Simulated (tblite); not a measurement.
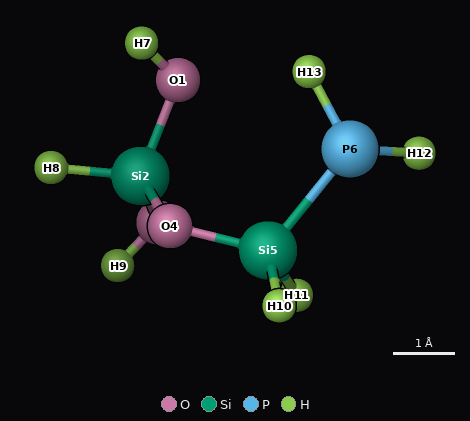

**Figure 1.** The structure as given in the input (ball-and-stick view, seen at a tilt; atoms are numbered from 1 in the order of the input).

Geometry relaxation, with input and output: Si₂PH₇O₃ (part 1 of 2)

- system: Si₂PH₇O₃
- method: GFN2-xTB geometry optimisation, gas phase (tblite 0.8.0)

It belongs to a series of runs on one base structure; here: H on Si replaced by PH2.

## The input
```
{"job": {"kind": "relax", "xc": "GFN2-xTB", "basis": "xTB"}, "charge": 0, "multiplicity": 1}
O      0.823300    -0.902700     1.535700
Si     1.419000     0.189300     0.360600
O      2.115600    -0.592500    -0.968900
O      0.222700     1.332400     0.008500
Si    -1.086600     0.757300    -0.869600
P     -2.422400    -0.579600     0.228500
H      0.972000    -0.563300     2.459000
H      2.529400     0.939300     1.026600
H      2.748200     0.039900    -1.391800
H     -1.890100     1.934700    -1.282500
H     -0.706700     0.077300    -2.123400
H     -2.794300    -1.731900    -0.558200
H     -1.934600    -0.899600     1.557900
```

The first line tells a small driver script what to run in tblite; the rest is the geometry in Å.

Run on 1 CPU thread, shared host.

Launched with:
```bash
OMP_NUM_THREADS=1 python <driver script> task.json out
```

## Log
```
step      E/eV     max force
  0    -595.69173    2.154
  1    -596.02878    1.676
  2    -596.49114    1.647
  3    -596.62821    1.200
  4    -596.87921    1.165
  5    -596.94102    0.727
  6    -596.98478    0.352
  7    -596.99743    0.399
  8    -597.01535    0.444
  9    -597.04928    0.612
 10    -597.09528    0.644
 11    -597.12993    0.529
 12    -597.15081    0.333
 13    -597.16408    0.333
 14    -597.17499    0.254
 15    -597.18262    0.279
 16    -597.18798    0.180
 17    -597.19096    0.171
 18    -597.19408    0.151
 19    -597.19879    0.225
 20    -597.20371    0.233
 21    -597.20806    0.177
 22    -597.21210    0.165
 23    -597.21562    0.178
 24    -597.21892    0.214
 25    -597.22140    0.200
 26    -597.22361    0.150
 27    -597.22574    0.117
 28    -597.22882    0.114
 29    -597.22981    0.084
 30    -597.23064    0.059
 31    -597.23126    0.085
 32    -597.23235    0.126
 33    -597.23402    0.141
 34    -597.23564    0.112
 35    -597.23661    0.103
 36    -597.23707    0.065
 37    -597.23753    0.077
 38    -597.23819    0.092
 39    -597.23911    0.087
 40    -597.24003    0.069
 41    -597.24071    0.056
 42    -597.24120    0.051
 43    -597.24173    0.066
 44    -597.24267    0.081
 45    -597.24417    0.134
 46    -597.24480    0.185
 47    -597.24695    0.117
 48    -597.24788    0.076
 49    -597.24923    0.074
 50    -597.25019    0.122
 51    -597.25267    0.235
 52    -597.25476    0.239
 53    -597.25683    0.225
 54    -597.25834    0.147
 55    -597.26028    0.107
 56    -597.26276    0.204
 57    -597.26556    0.131
 58    -597.27154    0.197
 59    -597.28159    0.302
 60    -597.28550    0.370
 61    -597.27099    0.870
 62    -597.29125    0.287
 63    -597.29305    0.166
 64    -597.29460    0.111
 65    -597.29914    0.109
 66    -597.30400    0.193
 67    -597.30638    0.208
 68    -597.30531    0.422
 69    -597.30964    0.087
 70    -597.31049    0.075
 71    -597.31340    0.113
 72    -597.31490    0.111
 73    -597.31793    0.145
 74    -597.31948    0.134
 75    -597.32113    0.139
 76    -597.32227    0.097
 77    -597.32318    0.062
 78    -597.32364    0.044
 79    -597.32400    0.063
 80    -597.32447    0.077
 81    -597.32554    0.107
 82    -597.32679    0.121
 83    -597.32787    0.097
 84    -597.32835    0.090
 85    -597.32854    0.050
 86    -597.32877    0.053
 87    -597.32915    0.051
 88    -597.32957    0.044
 89    -597.32979    0.039
 90    -597.33004    0.038
 91    -597.33042    0.063
 92    -597.33092    0.050
 93    -597.33161    0.095
 94    -597.33225    0.071
 95    -597.33288    0.099
 96    -597.33316    0.038
 97    -597.33346    0.087
 98    -597.33377    0.060
 99    -597.33400    0.056
100    -597.33419    0.043
101    -597.33456    0.043
102    -597.33509    0.046
103    -597.33576    0.063
104    -597.33606    0.192
105    -597.33503    0.316
106    -597.33648    0.046
107    -597.33655    0.040
108    -597.33663    0.024
109    -597.33667    0.016
110    -597.33675    0.029
111    -597.33686    0.044
112    -597.33696    0.049
113    -597.33705    0.040
114    -597.33715    0.023
115    -597.33726    0.024
116    -597.33742    0.039
117    -597.33765    0.054
118    -597.33779    0.044
119    -597.33787    0.019
120    -597.33795    0.019
121    -597.33799    0.028
122    -597.33809    0.045
123    -597.33832    0.061
124    -597.33867    0.066
125    -597.33906    0.075
126    -597.33935    0.060
127    -597.33987    0.077
128    -597.34002    0.036
129    -597.34016    0.044
130    -597.34031    0.035
131    -597.34041    0.024
132    -597.34054    0.029
133    -597.34066    0.036
134    -597.34077    0.030
135    -597.34085    0.021
136    -597.34089    0.025
137    -597.34096    0.037
138    -597.34109    0.048
139    -597.34131    0.055
140    -597.34166    0.047
141    -597.34200    0.064
142    -597.34224    0.043
143    -597.34232    0.042
144    -597.34242    0.078
145    -597.34252    0.026
146    -597.34258    0.019
147    -597.34269    0.035
148    -597.34277    0.039
149    -597.34308    0.052
150    -597.34336    0.043
151    -597.34349    0.119
152    -597.34361    0.039
153    -597.34374    0.028
154    -597.34383    0.054
155    -597.34396    0.065
156    -597.34408    0.084
157    -597.34424    0.044
158    -597.34446    0.052
159    -597.34478    0.032
160    -597.34492    0.119
161    -597.34515    0.055
162    -597.34534    0.043
163    -597.34553    0.118
164    -597.34565    0.031
165    -597.34578    0.045
166    -597.34591    0.092
167    -597.34607    0.082
168    -597.34642    0.158
169    -597.34715    0.108
170    -597.34717    0.321
171    -597.34805    0.035
172    -597.34859    0.170
173    -597.34961    0.341
174    -597.35081    0.190
175    -597.35318    0.248
176    -597.35462    0.317
177    -597.32168    1.687
178    -597.35575    0.339
179    -597.35727    0.287
180    -597.35940    0.080
181    -597.36146    0.102
182    -597.33862    1.475
183    -597.36322    0.075
184    -597.36439    0.078
185    -597.34167    1.434
186    -597.36597    0.056
187    -597.36705    0.068
188    -597.33441    1.634
189    -597.36823    0.061
190    -597.36916    0.071
191    -597.30669    2.142
192    -597.37021    0.066
193    -597.37110    0.073
194    -597.32977    1.869
195    -597.37249    0.066
196    -597.37359    0.077
197    -597.33981    1.727
198    -597.37501    0.075
199    -597.37607    0.092
200    -597.36224    1.252
201    -597.37762    0.098
202    -597.37858    0.126
203    -597.37729    0.683
204    -597.38019    0.162
205    -597.38079    0.187
206    -597.38147    0.377
207    -597.38237    0.226
208    -597.38298    0.082
209    -597.38388    0.044
210    -597.38428    0.167
211    -597.38457    0.025
212    -597.38468    0.018
213    -597.38477    0.026
214    -597.38481    0.015
215    -597.38485    0.030
216    -597.38487    0.019
217    -597.38489    0.020
218    -597.38492    0.014
219    -597.38493    0.013
220    -597.38498    0.021
221    -597.38506    0.026
222    -597.38516    0.021
223    -597.38523    0.017
224    -597.38530    0.018
225    -597.38537    0.018
226    -597.38542    0.029
227    -597.38547    0.025
228    -597.38553    0.052
229    -597.38560    0.023
230    -597.38568    0.023
231    -597.38572    0.019
232    -597.38579    0.023
233    -597.38589    0.022
234    -597.38597    0.028
235    -597.38608    0.026
236    -597.38625    0.024
237    -597.38641    0.028
238    -597.38666    0.038
239    -597.38691    0.034
240    -597.38711    0.037
241    -597.38731    0.044
242    -597.38748    0.042
243    -597.38767    0.032
244    -597.38782    0.025
245    -597.38790    0.014
246    -597.38794    0.030
247    -597.38799    0.016
248    -597.38802    0.012
249    -597.38804    0.011
250    -597.38805    0.011
251    -597.38806    0.008
```

## Trajectory as extended XYZ (Å, eV, eV/Å), 17 of the 252 frames kept, from step=0 to step=251
```
13
Properties=species:S:1:pos:R:3:forces:R:3 step=0 energy=-595.69173
O     0.8233   -0.9027    1.5357    0.9310   1.7800  -0.2110
Si    1.4190    0.1893    0.3606    0.2710  -0.3800   0.7940
O     2.1156   -0.5925   -0.9689   -0.1860   1.8850   1.0260
O     0.2227    1.3324    0.0085    0.2350  -1.9690  -0.6150
Si   -1.0866    0.7573   -0.8696    0.4650   0.2920  -0.3630
P    -2.4224   -0.5796    0.2285   -1.5500   0.1800   0.9760
H     0.9720   -0.5633    2.4590   -0.3060  -0.6510  -1.5260
H     2.5294    0.9393    1.0266   -0.6880  -0.1230  -0.3720
H     2.7482    0.0399   -1.3918   -0.8780  -1.0980   0.3580
H    -1.8901    1.9347   -1.2825    0.4030  -0.1270   0.4050
H    -0.7067    0.0773   -2.1234    0.2280   0.1450   0.1590
H    -2.7943   -1.7319   -0.5582    1.0620   0.5180   0.9150
H    -1.9346   -0.8996    1.5579    0.0110  -0.4530  -1.5460
13
Properties=species:S:1:pos:R:3:forces:R:3 step=16 energy=-597.18798
O     1.0817   -0.9401    1.4659    0.0750   0.0250   0.0480
Si    1.4769    0.2592    0.4596    0.0700  -0.0150  -0.0600
O     2.1760   -0.5908   -0.7184    0.0670  -0.0840   0.0370
O     0.1536    1.0554   -0.0606    0.0690  -0.0080   0.0410
Si   -1.1915    0.7273   -0.9003    0.0740   0.0650  -0.0340
P    -2.6624   -0.4475    0.3062   -0.0960  -0.0840   0.1270
H     0.8651   -0.7536    2.3718   -0.0610   0.0030   0.0810
H     2.2892    1.3280    1.0068   -0.0430  -0.0310   0.0310
H     2.5954   -0.1867   -1.4688   -0.0470   0.0860  -0.0410
H    -1.7021    2.0706   -1.1448   -0.0340   0.0160  -0.0600
H    -0.7811   -0.0138   -2.0887   -0.0450   0.0270  -0.1700
H    -2.5813   -1.5993   -0.4630   -0.0030   0.0460   0.0550
H    -1.7238   -0.9082    1.2166   -0.0270  -0.0440  -0.0550
13
Properties=species:S:1:pos:R:3:forces:R:3 step=31 energy=-597.23126
O     1.2296   -0.9399    1.5624   -0.0220   0.0140  -0.0520
Si    1.5236    0.2325    0.4927    0.0140   0.0290  -0.0350
O     2.3209   -0.5808   -0.6483    0.0350  -0.0290   0.0430
O     0.1767    0.9258   -0.1165    0.0250  -0.0030   0.0080
Si   -1.2020    0.7213   -0.9367    0.0360   0.0230   0.0000
P    -2.6460   -0.4287    0.3474    0.0130  -0.0170   0.0000
H     0.7805   -0.7521    2.3789   -0.0280   0.0180   0.0600
H     2.2330    1.3713    1.0398   -0.0030   0.0130   0.0110
H     2.4672   -0.1805   -1.4980    0.0140   0.0130  -0.0680
H    -1.6749    2.0872   -1.1583    0.0060  -0.0340   0.0500
H    -0.9001    0.0548   -2.2089   -0.0110  -0.0150   0.0240
H    -2.6447   -1.5571   -0.4561   -0.0400  -0.0020   0.0350
H    -1.6682   -0.9531    1.1839   -0.0390  -0.0090  -0.0750
13
Properties=species:S:1:pos:R:3:forces:R:3 step=47 energy=-597.24695
O     1.2134   -0.8940    1.5605    0.0160   0.0280   0.0350
Si    1.5813    0.2590    0.4889   -0.0290  -0.0270   0.0360
O     2.4926   -0.5201   -0.5901   -0.0010  -0.0120   0.1110
O     0.2485    0.8663   -0.2266   -0.0190   0.0760   0.0350
Si   -1.1967    0.7046   -0.9277    0.0160  -0.0700   0.0150
P    -2.6283   -0.4266    0.3974    0.0250   0.0270   0.0020
H     0.7583   -0.6687    2.3662    0.0070  -0.0240   0.0010
H     2.2140    1.4251    1.0772   -0.0170  -0.0290  -0.0440
H     2.4455   -0.2665   -1.5047    0.0350   0.0160  -0.1110
H    -1.6666    2.0825   -1.0601   -0.0050  -0.0300  -0.0090
H    -0.9564    0.0501   -2.2186   -0.0550   0.0070  -0.0100
H    -2.8483   -1.4788   -0.4765    0.0020   0.0430   0.0080
H    -1.6616   -1.1324    1.0963    0.0250  -0.0040  -0.0700
13
Properties=species:S:1:pos:R:3:forces:R:3 step=63 energy=-597.29305
O     1.2466   -0.7967    1.6045    0.0200  -0.0150   0.0090
Si    1.6230    0.3181    0.4989   -0.0310  -0.0600   0.0010
O     2.6560   -0.4629   -0.4616   -0.0080   0.0220   0.0680
O     0.3147    0.8056   -0.3503   -0.0060   0.0330  -0.0300
Si   -1.1948    0.6667   -0.9012   -0.0270  -0.0160  -0.0310
P    -2.4430   -0.4762    0.5672   -0.0180  -0.1060  -0.0360
H     0.7351   -0.5836    2.3767   -0.0730   0.0220   0.0550
H     2.1862    1.5338    1.0504   -0.0350   0.0080  -0.0260
H     2.5554   -0.4168   -1.4048    0.0230   0.0130  -0.1470
H    -1.7199    2.0252   -1.0032    0.0410   0.0490   0.0250
H    -1.1468    0.0189   -2.2166    0.1020  -0.0020  -0.0050
H    -3.2404   -1.0734   -0.4043    0.0710   0.0530   0.1400
H    -1.5766   -1.5581    0.6265   -0.0600  -0.0010  -0.0220
13
Properties=species:S:1:pos:R:3:forces:R:3 step=78 energy=-597.32364
O     1.2087   -0.7503    1.6305    0.0080   0.0000   0.0110
Si    1.6199    0.3167    0.4919   -0.0030   0.0180  -0.0080
O     2.6352   -0.5129   -0.4478    0.0010  -0.0120   0.0420
O     0.3406    0.8275   -0.3819    0.0190   0.0130  -0.0330
Si   -1.1720    0.6266   -0.9008    0.0090   0.0070   0.0160
P    -2.2669   -0.5794    0.6390   -0.0060  -0.0270  -0.0290
H     0.6570   -0.4914    2.3624   -0.0330  -0.0210  -0.0120
H     2.1723    1.5525    1.0103    0.0360  -0.0020  -0.0020
H     2.6420   -0.3642   -1.3880    0.0150   0.0160  -0.0250
H    -1.7185    1.9805   -0.9571   -0.0390   0.0010   0.0070
H    -1.0789    0.0205   -2.2334   -0.0170  -0.0230   0.0110
H    -3.3779   -0.8436   -0.1453    0.0160   0.0250   0.0040
H    -1.6660   -1.7820    0.3025   -0.0060   0.0060   0.0180
13
Properties=species:S:1:pos:R:3:forces:R:3 step=94 energy=-597.33225
O     1.1696   -0.7143    1.6162    0.0140   0.0120   0.0040
Si    1.6291    0.3268    0.4738    0.0260   0.0080   0.0020
O     2.5992   -0.5655   -0.4565   -0.0150  -0.0160   0.0680
O     0.3624    0.8956   -0.3881    0.0080   0.0150  -0.0170
Si   -1.1464    0.6034   -0.8745   -0.0360  -0.0090   0.0320
P    -2.1827   -0.6433    0.6750    0.0340   0.0360   0.0150
H     0.5069   -0.4624    2.2532   -0.0170  -0.0320  -0.0060
H     2.2482    1.5380    0.9762   -0.0040   0.0020   0.0020
H     2.7797   -0.2922   -1.3493    0.0230   0.0090  -0.0580
H    -1.7855    1.9170   -0.9170    0.0180   0.0130  -0.0110
H    -1.0610   -0.0255   -2.1946   -0.0030  -0.0020  -0.0230
H    -3.3724   -0.7115   -0.0233   -0.0560  -0.0250  -0.0050
H    -1.7513   -1.8656    0.1912    0.0090  -0.0120  -0.0030
```

Time and hardware: the GFN2-xTB geometry optimisation behind this (13 atoms in its input) took 1.8 s of wall time on one thread of Arm Neoverse V1, with a peak memory of 0.18 GiB. The machine was shared with other jobs.
